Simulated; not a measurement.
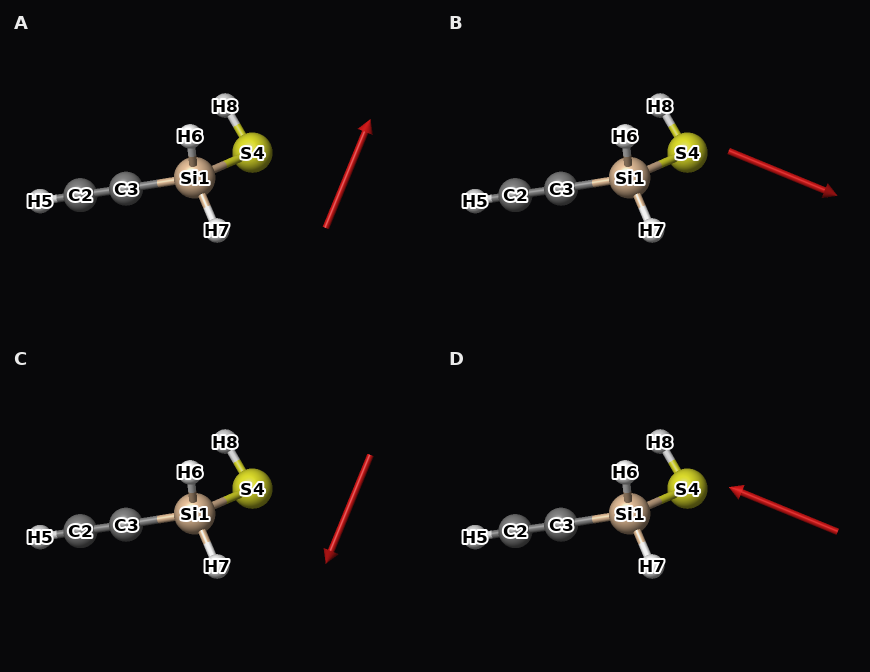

The same molecule four times, each with an arrow. The geometry was computed by an optimisation with PBE-D4/def2-SVP. No frequency run is at hand to confirm it as a minimum. Method: RKS PBE-D4/def2-SVP.

### Which arrow points along the dipole moment, from the negative to the positive end?

D. The dipole moment is 1.42 D; it points from the side of S4, H7 to the side of H5 (the outermost atoms at the two ends).

The run behind this (8 atoms in its input) took 38 s (wall time) on 2 threads of Arm Neoverse V1. The host was shared with other jobs. The program was a development build.
